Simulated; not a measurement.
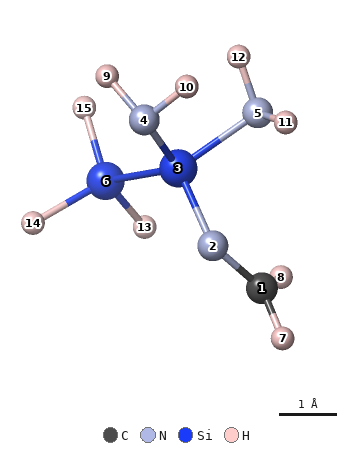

Starting structure of CH9N3Si2. A ball-and-stick model, seen from a free direction.

The run was meant to prepare an end point of a later path (inversion) calculation, from a guessed geometry; whether the relaxed structure still is that end point isn't judged here.

Method: RKS PBE-D4/6-31G.

Input file:
```yaml
crystal:
  periodic: [false, false, false]
  atoms:
    - { symbol: C, position_ang: [0.0173, -1.9242, -1.3179] }
    - { symbol: "N", position_ang: [-0.1437, -1.5445, -0.0919] }
    - { symbol: Si, position_ang: [0.0873, 0.1109, 0.2904] }
    - { symbol: "N", position_ang: [0.2942, -0.0522, 1.9737] }
    - { symbol: "N", position_ang: [1.7769, 0.2626, 0.04] }
    - { symbol: Si, position_ang: [-1.3022, 1.734, -0.5395] }
    - { symbol: H, position_ang: [-0.1673, -2.9304, -1.6092] }
    - { symbol: H, position_ang: [0.2628, -1.1763, -2.1663] }
    - { symbol: H, position_ang: [0.18385, 0.9652, 2.37533] }
    - { symbol: H, position_ang: [1.28323, -0.17871, 2.13045] }
    - { symbol: H, position_ang: [2.1757, -0.6231, 0.3346] }
    - { symbol: H, position_ang: [2.1221, 0.9192, 0.7939] }
    - { symbol: H, position_ang: [-1.3785, 1.6984, -2.0442] }
    - { symbol: H, position_ang: [-2.7204, 1.5058, -0.0389] }
    - { symbol: H, position_ang: [-0.8948, 3.074, -0.1169] }
basis:
  gaussian: { orbitals: "6-31G" }
hamiltonian:
  xc: pbe
  dispersion: d4
relax:
  f_tol: 0.015
  max_steps: 40
output:
  orbitals: {}
```

Launched with:
```bash
dft run input.yaml --threads 1 --pin off --max-ram 2048MiB --backend cpu --events-out ev --progress --plain --runs-dir out
```

Q: Predict the outcome.

A: The atom that moves furthest after the best rigid fit is H8 (1.56 Å). By element the largest moves are H 1.56 Å, N 0.79 Å, Si 0.42 Å, C 0.31 Å. Near-neighbour distances that change, for instance: N2–Si3 1.715 → 1.841 Å, Si3–Si6 2.292 → 2.384 Å, N4–H9 1.099 → 1.016 Å, Si3–N4 1.704 → 1.766 Å. Bond angles that change, for instance: N4–Si3–N5 91.9° → 113.6°, Si3–N5–H12 105.8° → 124.3°, Si3–N4–H9 105.1° → 122.7°. Among other motions, groups turn about N2–Si3 by about 80°. Over 21 accepted moves (26 points after the start) the energy falls by 280.1 kJ/mol. The largest force component goes from 4.7 to 0.0095 eV/Å. The line search rejected the trial steps at points 10, 15, 19, 21, 25 of the run, counted from 0. The forces were under the threshold at step 22 (counted from 0), but the run went on from there.

History of the run:

```json
{"step": "0", "E − E(0), kJ/mol": "0.00", "largest force component, eV/Å": "4.7321", "note": ""}
{"step": "1", "E − E(0), kJ/mol": "-146.76", "largest force component, eV/Å": "1.8854", "note": ""}
{"step": "2", "E − E(0), kJ/mol": "-192.93", "largest force component, eV/Å": "1.5652", "note": ""}
{"step": "3", "E − E(0), kJ/mol": "-228.96", "largest force component, eV/Å": "0.8505", "note": ""}
{"step": "4", "E − E(0), kJ/mol": "-250.85", "largest force component, eV/Å": "0.6238", "note": ""}
{"step": "5", "E − E(0), kJ/mol": "-263.94", "largest force component, eV/Å": "0.2583", "note": ""}
{"step": "6", "E − E(0), kJ/mol": "-268.12", "largest force component, eV/Å": "0.3103", "note": ""}
{"step": "7", "E − E(0), kJ/mol": "-270.40", "largest force component, eV/Å": "0.1904", "note": ""}
{"step": "8", "E − E(0), kJ/mol": "-270.78", "largest force component, eV/Å": "0.5503", "note": ""}
{"step": "9", "E − E(0), kJ/mol": "-273.61", "largest force component, eV/Å": "0.5773", "note": ""}
{"step": "10", "E − E(0), kJ/mol": "-270.46", "largest force component, eV/Å": "0.6909", "note": "rejected"}
{"step": "11", "E − E(0), kJ/mol": "-274.26", "largest force component, eV/Å": "0.5536", "note": ""}
{"step": "12", "E − E(0), kJ/mol": "-275.63", "largest force component, eV/Å": "0.3323", "note": ""}
{"step": "13", "E − E(0), kJ/mol": "-276.89", "largest force component, eV/Å": "0.3290", "note": ""}
{"step": "14", "E − E(0), kJ/mol": "-277.41", "largest force component, eV/Å": "0.4928", "note": ""}
{"step": "15", "E − E(0), kJ/mol": "-277.06", "largest force component, eV/Å": "0.6099", "note": "rejected"}
{"step": "16", "E − E(0), kJ/mol": "-278.96", "largest force component, eV/Å": "0.1422", "note": ""}
{"step": "17", "E − E(0), kJ/mol": "-279.34", "largest force component, eV/Å": "0.1347", "note": ""}
{"step": "18", "E − E(0), kJ/mol": "-279.98", "largest force component, eV/Å": "0.0629", "note": ""}
{"step": "19", "E − E(0), kJ/mol": "-279.82", "largest force component, eV/Å": "0.2014", "note": "rejected"}
{"step": "20", "E − E(0), kJ/mol": "-280.09", "largest force component, eV/Å": "0.0202", "note": ""}
{"step": "21", "E − E(0), kJ/mol": "-280.08", "largest force component, eV/Å": "0.0654", "note": "rejected"}
{"step": "22", "E − E(0), kJ/mol": "-280.10", "largest force component, eV/Å": "0.0109", "note": ""}
{"step": "23", "E − E(0), kJ/mol": "-280.12", "largest force component, eV/Å": "0.0691", "note": ""}
{"step": "24", "E − E(0), kJ/mol": "-280.13", "largest force component, eV/Å": "0.0308", "note": ""}
{"step": "25", "E − E(0), kJ/mol": "-280.12", "largest force component, eV/Å": "0.0266", "note": "rejected"}
{"step": "26", "E − E(0), kJ/mol": "-280.13", "largest force component, eV/Å": "0.0095", "note": ""}
```

Final geometry:

```xyz
15

C    -0.2866   -1.9828   -1.2768
N     0.5694   -1.5259   -0.4323
Si    0.4979    0.1264    0.3760
N     0.0367   -0.0228    2.0741
N     2.1764    0.6023    0.1408
Si   -1.0400    1.6927   -0.5543
H    -0.1581   -2.9963   -1.6927
H    -1.1807   -1.4371   -1.6491
H    -0.8891    0.2196    2.4156
H     0.6423   -0.4733    2.7562
H     2.8560   -0.0869   -0.1696
H     2.5391    1.5305    0.3298
H    -1.1727    1.5229   -2.0549
H    -2.4289    1.5618    0.0460
H    -0.5652    3.1094   -0.2953
```

After the run, drawn alike:

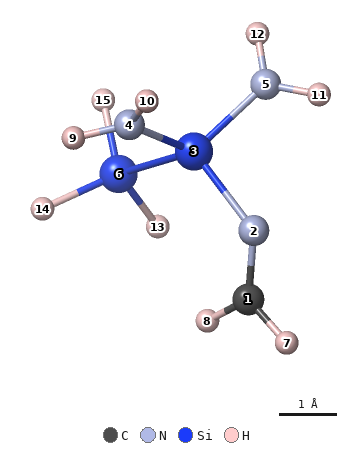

Limits of the set-up: the basis has no polarisation functions, which atoms past neon need.

The PBE-D4/6-31G relaxation behind this (15 atoms in its input) took 2.4 min of wall time on one thread of Arm Neoverse V2, with a peak memory of 0.14 GiB. The host was shared with other jobs. The program was a development build.
